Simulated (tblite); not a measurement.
# Run report: C7H11BClNSi, geometry relaxation (part 1 of 2)

System: C7H11BClNSi, SMILES C[Si](C)(C)c1cc(Cl)cbn1.
Method: GFN2-xTB geometry optimisation, gas phase (tblite 0.8.0).

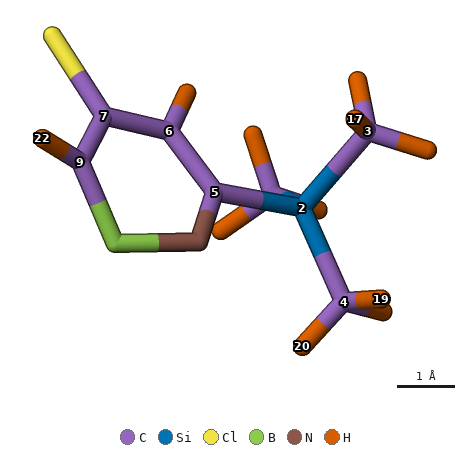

Figure 1. The input geometry (stick view, seen at a tilt; atoms are numbered from 1 in the order of the input). Bond lengths as drawn: B–C 1.58 Å, B–N 1.52 Å, C–C 1.36 to 1.37 Å, C–Cl 1.76 Å, C–H 1.08 to 1.13 Å, C–N 1.35 Å and C–Si 1.84 to 1.88 Å.

**Input**
```
{"job": {"xc": "GFN2-xTB", "basis": "xTB", "kind": "relax"}, "charge": 0, "multiplicity": 1}
C     -1.465500    -1.652400     0.470000
Si    -1.074200     0.174400     0.282200
C     -0.825400     1.000500     1.946300
C     -2.358200     1.061700    -0.699100
C      0.594900     0.212400    -0.514200
C      1.594400    -0.609100    -0.050000
C      2.847900    -0.635200    -0.589200
Cl     4.023800    -1.729100     0.126600
C      3.169000     0.170900    -1.652200
B      1.884700     0.603400    -2.459400
N      0.755900     1.053700    -1.553500
H     -1.273800    -2.100000    -0.541200
H     -2.502400    -1.817700     0.817500
H     -0.692300    -2.084800     1.149600
H     -0.485000     0.257700     2.671000
H     -1.764700     1.488100     2.286400
H     -0.025200     1.773800     1.821800
H     -3.353500     0.679500    -0.310600
H     -2.350900     2.138300    -0.429900
H     -2.303700     0.864600    -1.759700
H      1.373700    -1.257300     0.803200
H      4.219900     0.425800    -1.816600
```

The first line tells a small driver script what to run in tblite; the rest is the geometry in Å.

Machine: 1 CPU thread, shared host.

Command:
```bash
OMP_NUM_THREADS=1 python <driver script> task.json out
```

**Output**
```
step      E/eV     max force
  0    -840.54884    6.408
  1    -841.58891    3.810
  2    -841.81753    6.194
  3    -842.12032    1.718
  4    -842.24502    1.146
  5    -842.39186    1.505
  6    -842.45146    1.086
  7    -842.52863    0.679
  8    -842.55753    0.726
  9    -842.59066    0.580
 10    -842.60643    0.291
 11    -842.61684    0.215
 12    -842.62339    0.216
 13    -842.63045    0.231
 14    -842.63600    0.157
 15    -842.64114    0.180
 16    -842.64640    0.194
 17    -842.65169    0.230
 18    -842.65570    0.165
 19    -842.65840    0.121
 20    -842.66073    0.152
 21    -842.66355    0.197
 22    -842.66688    0.162
 23    -842.67020    0.185
 24    -842.67299    0.148
 25    -842.67521    0.126
 26    -842.67698    0.088
 27    -842.67834    0.088
 28    -842.67947    0.102
 29    -842.68069    0.133
 30    -842.68228    0.131
 31    -842.68425    0.123
 32    -842.68629    0.119
 33    -842.68803    0.098
 34    -842.68949    0.112
 35    -842.69092    0.105
 36    -842.69242    0.098
 37    -842.69408    0.100
 38    -842.69614    0.147
 39    -842.69873    0.152
 40    -842.70129    0.105
 41    -842.70292    0.094
 42    -842.70369    0.058
 43    -842.70419    0.069
 44    -842.70475    0.074
 45    -842.70543    0.100
 46    -842.70629    0.104
 47    -842.70737    0.077
 48    -842.70857    0.077
 49    -842.70969    0.078
 50    -842.71060    0.076
 51    -842.71141    0.066
 52    -842.71223    0.058
 53    -842.71304    0.063
 54    -842.71369    0.042
 55    -842.71415    0.041
 56    -842.71453    0.048
 57    -842.71487    0.047
 58    -842.71513    0.032
 59    -842.71513    0.032
 60    -842.71522    0.022
 61    -842.71540    0.020
 62    -842.71548    0.026
 63    -842.71568    0.030
 64    -842.71585    0.038
 65    -842.71608    0.044
 66    -842.71636    0.039
 67    -842.71666    0.038
 68    -842.71692    0.041
 69    -842.71713    0.039
 70    -842.71733    0.033
 71    -842.71754    0.033
 72    -842.71771    0.030
 73    -842.71782    0.021
 74    -842.71790    0.020
 75    -842.71798    0.025
 76    -842.71807    0.025
 77    -842.71816    0.028
 78    -842.71825    0.032
 79    -842.71835    0.029
 80    -842.71849    0.038
 81    -842.71864    0.042
 82    -842.71879    0.031
 83    -842.71897    0.033
 84    -842.71917    0.038
 85    -842.71939    0.037
 86    -842.71957    0.037
 87    -842.71970    0.028
 88    -842.71980    0.027
 89    -842.71993    0.032
 90    -842.72009    0.030
 91    -842.72026    0.036
 92    -842.72042    0.032
 93    -842.72056    0.038
 94    -842.72068    0.028
 95    -842.72080    0.022
 96    -842.72091    0.028
 97    -842.72104    0.034
 98    -842.72118    0.037
 99    -842.72137    0.029
100    -842.72158    0.037
101    -842.72180    0.044
102    -842.72200    0.055
103    -842.72217    0.040
104    -842.72229    0.023
105    -842.72240    0.022
106    -842.72254    0.037
107    -842.72270    0.046
108    -842.72285    0.034
109    -842.72297    0.025
110    -842.72303    0.026
111    -842.72313    0.022
112    -842.72321    0.023
113    -842.72331    0.026
114    -842.72340    0.025
115    -842.72351    0.024
116    -842.72362    0.024
117    -842.72371    0.021
118    -842.72377    0.018
119    -842.72381    0.014
120    -842.72384    0.010
121    -842.72386    0.009
122    -842.72387    0.010
123    -842.72388    0.010
124    -842.72390    0.007
125    -842.72391    0.007
126    -842.72392    0.006
127    -842.72392    0.004
128    -842.72392    0.005
129    -842.72393    0.005
130    -842.72394    0.006
131    -842.72395    0.009
132    -842.72396    0.010
133    -842.72398    0.011
134    -842.72401    0.009
135    -842.72402    0.010
136    -842.72404    0.010
137    -842.72405    0.009
138    -842.72407    0.009
139    -842.72409    0.009
140    -842.72411    0.009
141    -842.72413    0.009
142    -842.72414    0.007
143    -842.72415    0.004
144    -842.72416    0.005
145    -842.72416    0.005
146    -842.72416    0.005
147    -842.72417    0.005
148    -842.72417    0.005
149    -842.72418    0.008
150    -842.72419    0.008
151    -842.72420    0.006
152    -842.72421    0.007
153    -842.72422    0.010
154    -842.72424    0.014
155    -842.72427    0.015
156    -842.72429    0.011
157    -842.72431    0.009
158    -842.72433    0.013
159    -842.72436    0.014
160    -842.72438    0.012
161    -842.72439    0.006
162    -842.72439    0.003
```

**Trajectory as extended XYZ (Å, eV, eV/Å), 12 frames, from step=0 to step=162**
```
22
Properties=species:S:1:pos:R:3:forces:R:3 step=0 energy=-840.54884
C    -1.4655   -1.6524    0.4700    0.5050  -0.7500  -0.3880
Si   -1.0742    0.1744    0.2822    0.0350   0.0050   0.5820
C    -0.8254    1.0005    1.9463    0.1340   0.9170   0.4960
C    -2.3582    1.0617   -0.6991   -1.9840   0.5250   0.6490
C     0.5949    0.2124   -0.5142    0.4640   1.0570  -1.2180
C     1.5944   -0.6091   -0.0500   -0.6400  -1.2820   0.9300
C     2.8479   -0.6352   -0.5892    0.5280  -0.3710  -0.1790
Cl    4.0238   -1.7291    0.1266    0.0290   0.5020  -0.0190
C     3.1690    0.1709   -1.6522   -0.8490   1.0150  -2.4340
B     1.8847    0.6034   -2.4594   -0.6240   1.6130   6.1700
N     0.7559    1.0537   -1.5535    2.6340  -2.5180  -3.4110
H    -1.2738   -2.1000   -0.5412   -0.5550   0.0200   1.0280
H    -2.5024   -1.8177    0.8175    0.8840  -0.2780  -0.2380
H    -0.6923   -2.0848    1.1496   -1.0660   0.0250  -0.3960
H    -0.4850    0.2577    2.6710   -0.1580   0.4380   0.0790
H    -1.7647    1.4881    2.2864    0.8650  -0.3470   0.0300
H    -0.0252    1.7738    1.8218   -0.8040  -0.5670   0.4140
H    -3.3535    0.6795   -0.3106    0.8960   0.4690  -0.6850
H    -2.3509    2.1383   -0.4299    0.0360  -0.6600  -0.6990
H    -2.3037    0.8646   -1.7597   -0.0650   0.3560  -0.0100
H     1.3737   -1.2573    0.8032    0.1270   0.3680  -0.2750
H     4.2199    0.4258   -1.8166   -0.3920  -0.5370  -0.4280
22
Properties=species:S:1:pos:R:3:forces:R:3 step=14 energy=-842.63600
C    -1.4868   -1.6957    0.4745   -0.0140  -0.0270  -0.0020
Si   -1.1066    0.1678    0.3017   -0.0680   0.0140   0.0300
C    -0.8236    1.0230    1.9939    0.0010   0.0040   0.0330
C    -2.4457    1.0863   -0.6902   -0.0450   0.0070  -0.0170
C     0.5662    0.1340   -0.6010    0.0050   0.1270   0.0550
C     1.6011   -0.6316   -0.0824    0.0240   0.0970   0.0960
C     2.8872   -0.5864   -0.6147   -0.0200  -0.0280  -0.1360
Cl    4.0827   -1.6096    0.1050    0.1360  -0.0030   0.0720
C     3.2631    0.2108   -1.6908    0.0200  -0.0180  -0.1550
B     2.0451    0.8733   -2.1381   -0.0620   0.0350   0.1210
N     0.8055    0.8898   -1.6812    0.0970   0.0460  -0.0380
H    -1.3530   -2.1848   -0.4859   -0.0920  -0.0290  -0.0250
H    -2.4929   -1.9027    0.8212   -0.0170   0.0120   0.0230
H    -0.7914   -2.1699    1.1597   -0.0590  -0.0040   0.0770
H    -0.4866    0.3227    2.7515   -0.0020  -0.0620  -0.0170
H    -1.7265    1.4936    2.3708   -0.0450  -0.0370  -0.0340
H    -0.0650    1.7974    1.9226   -0.0030   0.0070  -0.0680
H    -3.4401    0.7590   -0.4023   -0.0100  -0.0380   0.0180
H    -2.4051    2.1588   -0.5274    0.0750  -0.0020  -0.0150
H    -2.3379    0.9091   -1.7548    0.0240   0.0040  -0.0160
H     1.4130   -1.2384    0.7844    0.0140  -0.0920   0.0430
H     4.2871    0.2130   -2.0172    0.0410  -0.0130  -0.0440
22
Properties=species:S:1:pos:R:3:forces:R:3 step=29 energy=-842.68069
C    -1.5497   -1.7035    0.4937   -0.0120   0.0050   0.0080
Si   -1.1016    0.1427    0.2918    0.0190  -0.0130   0.0090
C    -0.8528    0.9930    1.9875   -0.0050  -0.0080  -0.0120
C    -2.4243    1.0726   -0.7135    0.0270  -0.0140   0.0210
C     0.6107    0.1708   -0.5454    0.0130   0.0100   0.0510
C     1.6565   -0.6044   -0.0552    0.0370   0.0370  -0.0210
C     2.9267   -0.5723   -0.6373    0.0230   0.0420   0.0010
Cl    4.1654   -1.5468    0.0938   -0.0090  -0.0220  -0.0440
C     3.2732    0.1980   -1.7451   -0.0220   0.0090  -0.0290
B     2.0650    0.9315   -2.0979   -0.0740  -0.0020   0.0520
N     0.8454    0.9757   -1.5930    0.0710  -0.1030  -0.0450
H    -1.4648   -2.2347   -0.4500   -0.0260   0.0150   0.0000
H    -2.5633   -1.8345    0.8577   -0.0120  -0.0030   0.0110
H    -0.8826   -2.1912    1.1979   -0.0210  -0.0070   0.0120
H    -0.4881    0.2936    2.7336    0.0030   0.0210   0.0020
H    -1.7716    1.4305    2.3659   -0.0020  -0.0290  -0.0010
H    -0.1195    1.7897    1.8967   -0.0240   0.0100   0.0520
H    -3.4210    0.7645   -0.4091    0.0120   0.0160  -0.0260
H    -2.3469    2.1432   -0.5503    0.0040  -0.0050  -0.0520
H    -2.3274    0.8885   -1.7786    0.0110   0.0050   0.0210
H     1.4889   -1.2385    0.8016    0.0040   0.0310  -0.0570
H     4.2716    0.1512   -2.1457   -0.0150   0.0040   0.0490
22
Properties=species:S:1:pos:R:3:forces:R:3 step=44 energy=-842.70475
C    -1.6389   -1.6886    0.5367    0.0070  -0.0110  -0.0020
Si   -1.0729    0.1236    0.3186    0.0260  -0.0050   0.0150
C    -0.8987    0.9615    2.0270   -0.0070   0.0090   0.0210
C    -2.3425    1.0555   -0.7494   -0.0010   0.0090  -0.0110
C     0.6485    0.1597   -0.5058    0.0270  -0.0190  -0.0070
C     1.7302   -0.5789   -0.0399    0.0100  -0.0100   0.0130
C     2.9763   -0.5402   -0.6751    0.0110  -0.0230   0.0210
Cl    4.2359   -1.5569   -0.0376   -0.0430   0.0580   0.0140
C     3.2810    0.2375   -1.7893   -0.0390  -0.0080   0.0150
B     2.0470    0.9400   -2.1111   -0.0230   0.0080  -0.0230
N     0.8411    0.9380   -1.5813   -0.0550   0.0130   0.0090
H    -1.6210   -2.2276   -0.4059    0.0070   0.0040  -0.0040
H    -2.6544   -1.7344    0.9193    0.0110   0.0110   0.0040
H    -1.0057   -2.2286    1.2339    0.0170   0.0060  -0.0080
H    -0.4779    0.2831    2.7626    0.0130   0.0000   0.0020
H    -1.8622    1.2928    2.4013   -0.0100  -0.0080   0.0160
H    -0.2496    1.8306    1.9748   -0.0110   0.0040  -0.0020
H    -3.3562    0.8026   -0.4517    0.0020   0.0080  -0.0030
H    -2.2312    2.1303   -0.6530    0.0280   0.0160  -0.0130
H    -2.2347    0.8076   -1.7997    0.0150  -0.0040  -0.0200
H     1.6060   -1.1939    0.8361   -0.0030  -0.0490  -0.0260
H     4.2694    0.2059   -2.2112    0.0200  -0.0100  -0.0100
22
Properties=species:S:1:pos:R:3:forces:R:3 step=58 energy=-842.71513
C    -1.6621   -1.6803    0.5587    0.0090   0.0140   0.0000
Si   -1.0662    0.1219    0.3500   -0.0040   0.0090  -0.0210
C    -0.9281    0.9515    2.0663    0.0000  -0.0140  -0.0090
C    -2.2746    1.0630   -0.7809    0.0040  -0.0020   0.0020
C     0.6471    0.1329   -0.4866   -0.0170  -0.0160  -0.0120
C     1.7388   -0.6061   -0.0490    0.0030   0.0190   0.0080
C     2.9782   -0.5342   -0.6940   -0.0100   0.0080  -0.0200
Cl    4.2756   -1.4861   -0.0440    0.0100  -0.0230   0.0080
C     3.2503    0.2461   -1.8150    0.0030   0.0070  -0.0130
B     1.9997    0.9256   -2.1235    0.0020   0.0020   0.0080
N     0.8070    0.9156   -1.5648   -0.0100   0.0100   0.0090
H    -1.6767   -2.2037   -0.3923   -0.0020  -0.0110   0.0060
H    -2.6688   -1.7048    0.9647    0.0040  -0.0230   0.0050
H    -1.0227   -2.2407    1.2333    0.0030  -0.0070  -0.0030
H    -0.4459    0.2952    2.7842    0.0180  -0.0020   0.0030
H    -1.9093    1.1988    2.4590   -0.0130  -0.0010   0.0060
H    -0.3499    1.8691    2.0222   -0.0020   0.0100  -0.0160
H    -3.3055    0.8700   -0.4989   -0.0010   0.0200  -0.0040
H    -2.1130    2.1352   -0.7364    0.0150  -0.0080   0.0020
H    -2.1494    0.7572   -1.8150   -0.0040   0.0070   0.0060
H     1.6293   -1.2485    0.8094    0.0090   0.0130   0.0090
H     4.2359    0.2416   -2.2482   -0.0150  -0.0130   0.0250
```

Cost: the GFN2-xTB geometry optimisation behind this (22 atoms in its input) took 2.1 s of wall time on one thread of Intel Xeon Platinum 8581C. The machine was shared, so the time is rough.
